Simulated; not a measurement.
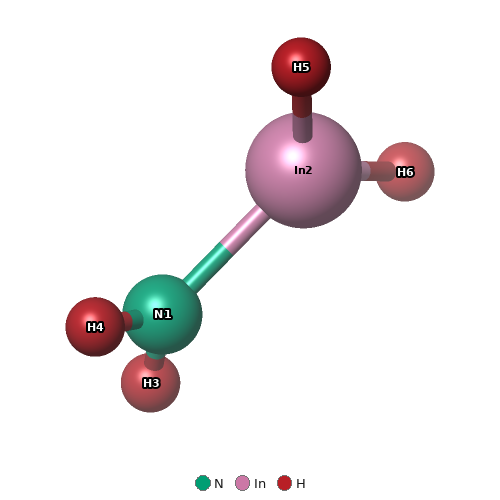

The system is H₄InN (SMILES [NH2][InH2]) with the probe HF; the picture shows it without the atoms that are moved over the map. 
- The probe is moved over a plane parallel to the molecule's main plane, 2.70 Å above it.
- Coordinates scanned: (1) x of the probe's F atom; (2) y of the probe's F atom.
- Nothing is relaxed (molecule and probe rigid, the probe upright with F nearest the plane).
- The grid has 11 × 9 points.
- Points are written as (first, second).
- Energies: cm⁻¹, counted from molecule and probe far apart, each relaxed in its own basis (no counterpoise correction).
- The calculation used RKS B3LYP-D4/def2-SVPD.

Range: x of the probe's F atom from −3.25 to 3.25 Å; y of the probe's F atom from −2.60 to 2.60 Å.

What will the energy surface look like?

The lowest grid point is at (1.95 Å, 0.00 Å), −850 cm⁻¹ from molecule and probe far apart, each relaxed in its own basis (no counterpoise correction). The bottom of the well lies between grid points, at about (1.66 Å, 0.00 Å), about 19 cm⁻¹ lower on the interpolated surface. It is the only kind of minimum in the scanned range. The highest grid point, (−1.30 Å, 0.00 Å), lies 1576 cm⁻¹ above the lowest. Fitted over the points near the minimum, the curvatures are about 0.055 and 0.068 eV/Å² along the soft and the stiff direction.

| y of the probe's F atom ↓, x of the probe's F atom → | −3.25 | −2.60 | −1.95 | −1.30 | −0.65 | 0.00 | 0.65 | 1.30 | 1.95 | 2.60 | 3.25 |
| --- | --- | --- | --- | --- | --- | --- | --- | --- | --- | --- | --- |
| 2.60 | −54 | −74 | −88 | −102 | −129 | −164 | −172 | −145 | −104 | −63 | −22 |
| 1.95 | −65 | −77 | −69 | −72 | −139 | −256 | −324 | −304 | −247 | −189 | −121 |
| 1.30 | −50 | −15 | 79 | 144 | 20 | −272 | −491 | −538 | −479 | −376 | −254 |
| 0.65 | −13 | 99 | 331 | 519 | 333 | −183 | −599 | −756 | −734 | −585 | −388 |
| 0.00 | 8 | 162 | 469 | 725 | 512 | −116 | −627 | −842 | −850 | −684 | −447 |
| −0.65 | −13 | 99 | 331 | 519 | 333 | −183 | −600 | −757 | −735 | −586 | −388 |
| −1.30 | −51 | −15 | 79 | 144 | 20 | −272 | −491 | −538 | −479 | −376 | −254 |
| −1.95 | −65 | −77 | −69 | −73 | −140 | −256 | −324 | −304 | −247 | −189 | −121 |
| −2.60 | −54 | −74 | −88 | −102 | −129 | −164 | −172 | −145 | −104 | −63 | −22 |

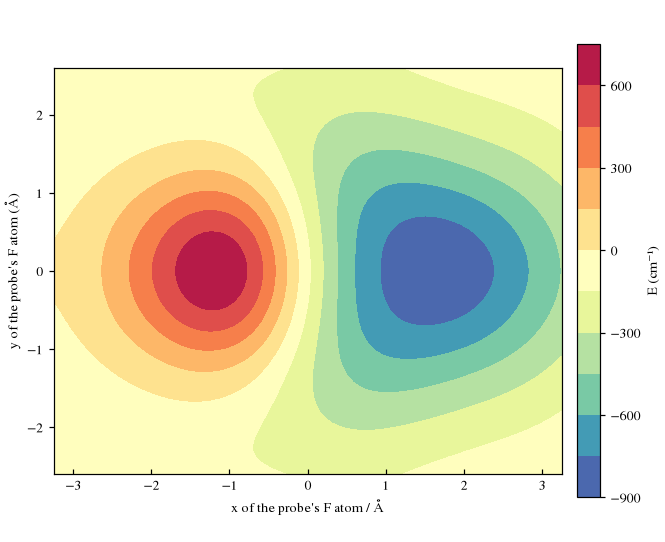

In the figure: filled contours. Between grid points the surface is interpolated.

Time for the 99 points that were run: 11 min on 1 thread of Intel(R) Xeon(R) Platinum 8259CL CPU @ 2.50GHz (Skylake/Cascade Lake) (shared host).
